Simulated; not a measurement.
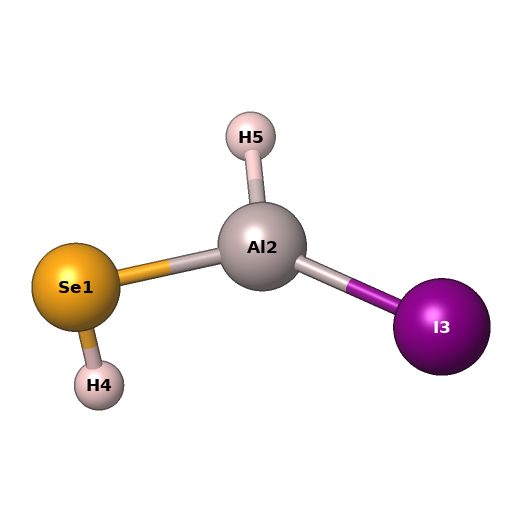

Simulated data, not a measurement (program: the program).

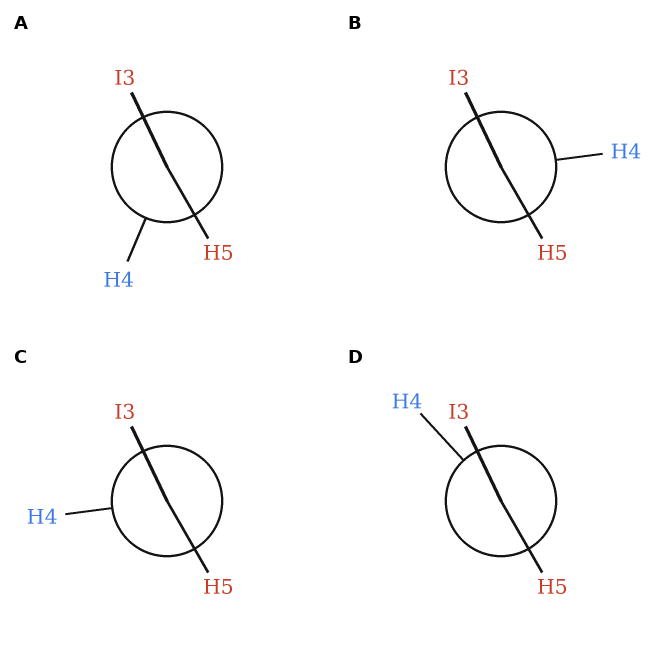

Distant atoms are faded towards the background colour. Bonds that would overlap in a projection are set slightly apart. Geometry: atoms displaced at random (about 0.13 Å) from a stationary point of GFN2-xTB.

### Which Newman projection shows the view along Al2–Se1, with Al2 in front?

C. The torsion angle I3–Al2–Se1–H4 is −72°, synclinal (gauche).

Time and hardware: the CCSD(T)/def2-TZVPP run behind this (5 atoms in its input) took 7.1 min of wall time on 4 threads of Arm Neoverse N1. The host was shared, and the program was a development build.
